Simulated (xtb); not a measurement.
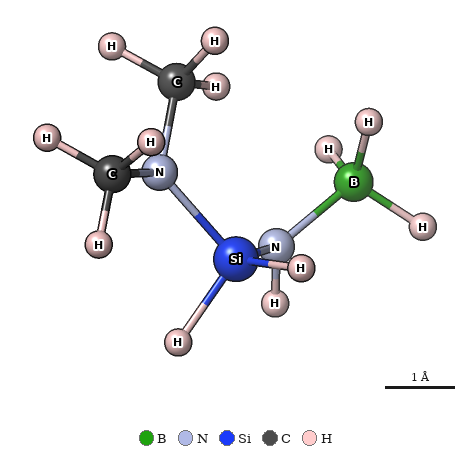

Fig. 1: The starting structure (ball-and-stick view, seen at a tilt). Bond lengths as drawn: B–H 1.21 to 1.22 Å, B–N 1.57 Å, C–H 1.08 to 1.11 Å, C–N 1.43 Å, H–N 1.01 Å, H–Si 1.49 to 1.50 Å and N–Si 1.68 to 1.74 Å.

## Geometry relaxation, with input and output: C2H12BN2Si (charge −1) (part 1 of 5)

System: C2H12BN2Si, charge −1.
Method: GFN2-xTB (xtb 6.7.1).

The geometry comes from this level: GFN2-xTB.

### The input (input.xyz)
```
18

B      2.60407000     0.57817000    -0.15993000
N      1.68260000    -0.69727000    -0.19531000
Si     0.25143000    -1.00631000     0.61890000
N     -1.09439000    -0.22844000    -0.17197000
C     -0.91550000     1.06831000    -0.75438000
C     -2.42170000    -0.44542000     0.30987000
H      3.58455000     0.34249000     0.53357000
H      2.96418000     0.82367000    -1.30194000
H      1.99400000     1.52185000     0.30066000
H      2.25519000    -1.50829000    -0.36576000
H     -0.10232000    -2.45241000     0.52093000
H      0.15788000    -0.70493000     2.08484000
H     -1.17458000     1.87951000    -0.05291000
H     -1.55391000     1.18176000    -1.64356000
H      0.12709000     1.17464000    -1.03416000
H     -2.70503000     0.25044000     1.12095000
H     -2.50202000    -1.46191000     0.69324000
H     -3.15154000    -0.31586000    -0.50304000
```

Hardware: 1 thread of Intel Xeon (Granite Rapids), 128 GiB of memory available, shared host.

Run as:
```bash
xtb --ohess vtight --gfn 2 -c -1 -- input.xyz | tee out.txt
```

### The program's output
```
* xtb version 6.7.1
   ID    Z sym.   atoms
    1    5 B      1
    2    7 N      2, 4
    3   14 Si     3
    4    6 C      5, 6
    5    1 H      7-18

           -------------------------------------------------
          |                Calculation Setup                |
           -------------------------------------------------

          program call               : xtb --ohess vtight --gfn 2 -c -1 -- input.xyz
          coordinate file            : input.xyz
          omp threads                :                     1

           -------------------------------------------------
          |                 G F N 2 - x T B                 |
           -------------------------------------------------

      * Hamiltonian:
        H0-scaling (s, p, d)           1.850000    2.230000    2.230000
        zeta-weighting                 0.500000
      * Dispersion:
        s8                             2.700000
        a1                             0.520000
        a2                             5.000000
        s9                             5.000000
      * Repulsion:
        kExp                           1.500000    1.000000
        rExp                           1.000000
      * Coulomb:
        alpha                          2.000000
        third order                    shell-resolved
        anisotropic                    true
        a3                             3.000000
        a5                             4.000000
        cn-shift                       1.200000
        cn-exp                         4.000000
        max-rad                        5.000000

          ...................................................
          :                      SETUP                      :
          :.................................................:
          :  # basis functions                  42          :
          :  # atomic orbitals                  41          :
          :  # shells                           25          :
          :  # electrons                        38          :
          :  max. iterations                   250          :
          :  Hamiltonian                  GFN2-xTB          :
          :  restarted?                      false          :
          :  GBSA solvation                  false          :
          :  PC potential                    false          :
          :  electronic temp.          300.0000000     K    :
          :  accuracy                    1.0000000          :
          :  -> integral cutoff          0.2500000E+02      :
          :  -> integral neglect         0.1000000E-07      :
          :  -> SCF convergence          0.1000000E-05 Eh   :
          :  -> wf. convergence          0.1000000E-03 e    :
          :  Broyden damping             0.4000000          :
          :  net charge                         -1          :
          :  unpaired electrons                  0          :
          ...................................................

 iter      E             dE          RMSdq      gap      omega  full diag
   1    -19.4301327 -0.194301E+02  0.700E+00    5.69       0.0  T
   2    -19.6677613 -0.237629E+00  0.471E+00    5.18       1.0  T
   3    -19.6774108 -0.964945E-02  0.273E+00    5.00       1.0  T
   4    -19.6755485  0.186225E-02  0.117E+00    4.97       1.0  T
   5    -19.6838685 -0.831999E-02  0.586E-01    4.77       1.0  T
   6    -19.6849290 -0.106052E-02  0.215E-01    4.90       1.0  T
   7    -19.6850906 -0.161613E-03  0.837E-02    4.85       1.0  T
   8    -19.6851071 -0.164300E-04  0.486E-02    4.89       1.0  T
   9    -19.6851161 -0.901420E-05  0.107E-02    4.88       2.2  T
  10    -19.6851162 -0.120396E-06  0.561E-03    4.87       4.2  T
  11    -19.6851162  0.218344E-07  0.288E-03    4.87       8.2  T
  12    -19.6851162 -0.609547E-07  0.616E-04    4.87      38.3  T
  13    -19.6851162 -0.592437E-08  0.238E-04    4.87      99.2  T

   *** convergence criteria satisfied after 13 iterations ***

         #    Occupation            Energy/Eh            Energy/eV
      -------------------------------------------------------------
         1        2.0000           -0.5476902             -14.9034
       ...           ...                  ...                  ...
        13        2.0000           -0.2704994              -7.3607
        14        2.0000           -0.2588126              -7.0426
        15        2.0000           -0.2162896              -5.8855
        16        2.0000           -0.2059402              -5.6039
        17        2.0000           -0.1973767              -5.3709
        18        2.0000           -0.1837595              -5.0003
        19        2.0000           -0.1594133              -4.3379 (HOMO)
        20                          0.0196947               0.5359 (LUMO)
        21                          0.0335020               0.9116
        22                          0.0523346               1.4241
        23                          0.1657234               4.5096
        24                          0.1735706               4.7231
       ...                                ...                  ...
        41                          0.9092463              24.7419
      -------------------------------------------------------------
                  HL-Gap            0.1791080 Eh            4.8738 eV
             Fermi-level           -0.0698593 Eh           -1.9010 eV

 SCC (total)                   0 d,  0 h,  0 min,  0.008 sec
 SCC setup                      ...        0 min,  0.000 sec (  1.264%)
 Dispersion                     ...        0 min,  0.000 sec (  1.036%)
 classical contributions        ...        0 min,  0.000 sec (  0.363%)
 integral evaluation            ...        0 min,  0.001 sec ( 14.815%)
 iterations                     ...        0 min,  0.004 sec ( 49.743%)
 molecular gradient             ...        0 min,  0.002 sec ( 31.760%)
 printout                       ...        0 min,  0.000 sec (  0.901%)

         :::::::::::::::::::::::::::::::::::::::::::::::::::::
         ::                     SUMMARY                     ::
         :::::::::::::::::::::::::::::::::::::::::::::::::::::
         :: total energy             -19.464275685562 Eh    ::
         :: gradient norm              0.000803009239 Eh/a0 ::
         :: HOMO-LUMO gap              4.873777021583 eV    ::
         ::.................................................::
         :: SCC energy               -19.685078802287 Eh    ::
         :: -> isotropic ES            0.172350863804 Eh    ::
         :: -> anisotropic ES          0.018990951463 Eh    ::
         :: -> anisotropic XC          0.006196496308 Eh    ::
         :: -> dispersion             -0.016070617112 Eh    ::
         :: repulsion energy           0.220803116724 Eh    ::
         :: add. restraining           0.000000000000 Eh    ::
         :: total charge              -1.000000000000 e     ::
         :::::::::::::::::::::::::::::::::::::::::::::::::::::

      -----------------------------------------------------------
     |                   =====================                   |
     |                        A N C O P T                        |
     |                   =====================                   |
     |               Approximate Normal Coordinate               |
     |                Rational Function Optimizer                |
      -----------------------------------------------------------
      -----------------------------------------------------------
     |                   =====================                   |
     |                        A N C O P T                        |
     |                   =====================                   |
     |               Approximate Normal Coordinate               |
     |                Rational Function Optimizer                |
      -----------------------------------------------------------

          ...................................................
          :                      SETUP                      :
          :.................................................:
          :   optimization level         verytight          :
          :   max. optcycles                   360          :
          :   ANC micro-cycles                  20          :
          :   degrees of freedom                48          :
          :.................................................:
          :   RF solver                   davidson          :
          :   write xtbopt.log                true          :
          :   linear?                        false          :
          :   energy convergence         0.1000000E-06 Eh   :
          :   grad. convergence          0.2000000E-03 Eh/α :
          :   maxmium RF displ.          1.0000000          :
          :   Hlow (freq-cutoff)         0.1000000E-01      :
          :   Hmax (freq-cutoff)         5.0000000          :
          :   S6 in model hess.         20.0000000          :
          ...................................................

generating ANC from exact Hessian ...
Using Lindh-Hessian (1995)
 Shifting diagonal of input Hessian by    8.7382594134042084E-003
 Lowest  eigenvalues of input Hessian
    0.000000    0.000000    0.000000    0.000000    0.000000    0.000000
    0.010000    0.010717    0.011357    0.016026    0.017601    0.018631
    0.019593    0.022725    0.023890    0.027449    0.029660    0.031550
 Highest eigenvalues
    1.131882    1.169580    1.223287    1.488333    1.545562    1.686222

........................................................................
.............................. CYCLE    1 ..............................
........................................................................

 iter      E             dE          RMSdq      gap      omega  full diag
   1    -19.6851162 -0.196851E+02  0.161E-04    4.87       0.0  T
   2    -19.6851162 -0.190408E-09  0.580E-05    4.87     406.1  T
   3    -19.6851162 -0.364047E-10  0.574E-05    4.87     410.9  T
     SCC iter.                  ...        0 min,  0.001 sec
     gradient                   ...        0 min,  0.002 sec
 * total energy  :   -19.4642757 Eh     change       -0.6119478E-09 Eh
   gradient norm :     0.0008028 Eh/α   predicted     0.0000000E+00 (-100.00%)
   displ. norm   :     0.0140030 α      lambda       -0.2690771E-05
   maximum displ.:     0.0080511 α      in ANC's #3, #1, #2, ...

........................................................................
.............................. CYCLE    2 ..............................
........................................................................

 iter      E             dE          RMSdq      gap      omega  full diag
   1    -19.6852334 -0.196852E+02  0.131E-02    4.87       0.0  T
   2    -19.6852334 -0.225162E-07  0.808E-03    4.87       2.9  T
   3    -19.6852334  0.114934E-07  0.172E-03    4.87      13.7  T
   4    -19.6852334 -0.171859E-07  0.879E-04    4.87      26.8  T
   5    -19.6852334 -0.572868E-09  0.476E-04    4.87      49.5  T
     SCC iter.                  ...        0 min,  0.002 sec
     gradient                   ...        0 min,  0.002 sec
 * total energy  :   -19.4642774 Eh     change       -0.1715803E-05 Eh
   gradient norm :     0.0003729 Eh/α   predicted    -0.1345797E-05 ( -21.56%)
   displ. norm   :     0.0165142 α      lambda       -0.1589323E-05
   maximum displ.:     0.0099719 α      in ANC's #1, #3, #2, ...

........................................................................
.............................. CYCLE    3 ..............................
........................................................................

 iter      E             dE          RMSdq      gap      omega  full diag
   1    -19.6852675 -0.196853E+02  0.882E-03    4.87       0.0  T
   2    -19.6852675 -0.791113E-08  0.534E-03    4.87       4.4  T
   3    -19.6852675 -0.112003E-09  0.820E-04    4.87      28.7  T
   4    -19.6852675 -0.157799E-08  0.453E-04    4.87      52.0  T
     SCC iter.                  ...        0 min,  0.001 sec
     gradient                   ...        0 min,  0.002 sec
 * total energy  :   -19.4642790 Eh     change       -0.1594235E-05 Eh
   gradient norm :     0.0004709 Eh/α   predicted    -0.7929342E-06 ( -50.26%)
   displ. norm   :     0.0273397 α      lambda       -0.1685921E-05
   maximum displ.:     0.0164873 α      in ANC's #1, #3, #2, ...

........................................................................
.............................. CYCLE    4 ..............................
........................................................................

 iter      E             dE          RMSdq      gap      omega  full diag
   1    -19.6851895 -0.196852E+02  0.109E-02    4.87       0.0  T
   2    -19.6851895 -0.105794E-07  0.668E-03    4.87       3.5  T
   3    -19.6851895  0.140863E-07  0.202E-03    4.87      11.7  T
   4    -19.6851895 -0.194474E-07  0.804E-04    4.87      29.3  T
   5    -19.6851895  0.119567E-09  0.316E-04    4.87      74.5  T
     SCC iter.                  ...        0 min,  0.001 sec
     gradient                   ...        0 min,  0.002 sec
 * total energy  :   -19.4642810 Eh     change       -0.2023629E-05 Eh
   gradient norm :     0.0003159 Eh/α   predicted    -0.8421680E-06 ( -58.38%)
   displ. norm   :     0.0413603 α      lambda       -0.1804398E-05
   maximum displ.:     0.0260796 α      in ANC's #1, #3, #2, ...
```

The xtb run behind this (18 atoms in its input) took 0.71 s on one thread of Intel Xeon 6975P-C (Granite Rapids). The machine was shared, so the time is rough.
